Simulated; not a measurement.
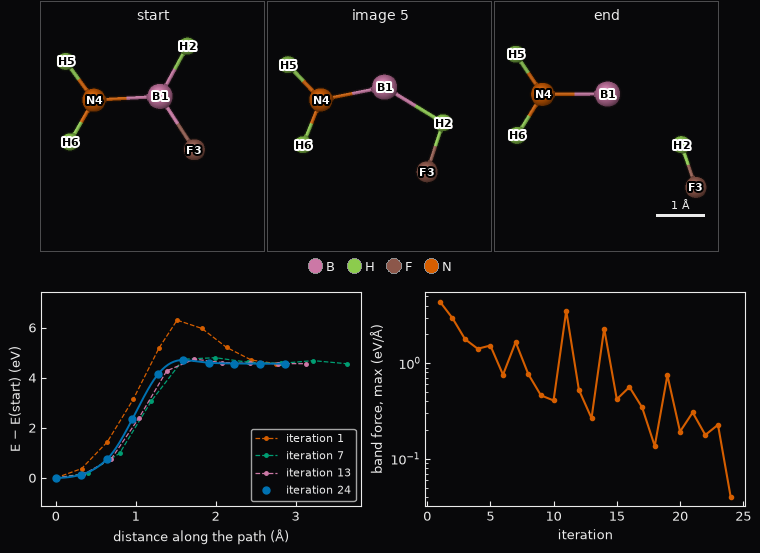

A search for the minimum-energy path of BNH$_{3}$F by the nudged elastic band. Images are numbered from 0 (start) to 9 (end). The plot follows the band through its iterations. A ball-and-stick model, seen face on.

Theory: RKS B3LYP-D4/def2-SVP. Run with 8 movable images; no climbing image; force threshold 0.05 eV/Å; iteration limit 60; starting path through a guess of the saddle point.

> Did the band converge, and can the barrier be trusted?

The run is converged, with reservations. The band converged in 24 iterations. The largest component of the band force went from 4.4 to 0.04 eV/Å. No image climbed, so unless symmetry puts the highest image on the saddle point, the true maximum along this path can be higher. The first iteration put the highest image at 6.30 eV. Forward barrier 4.71 eV, backward barrier 0.15 eV, with image 5 at the top; the reaction energy is +4.56 eV.

Cost: the B3LYP-D4/def2-SVP path search behind this (6 atoms in its input) took 3.9 min (wall time) on one thread of Arm Neoverse V1, with a peak memory of 0.1 GiB. The host was shared, so the time is rough. The program was a development build.
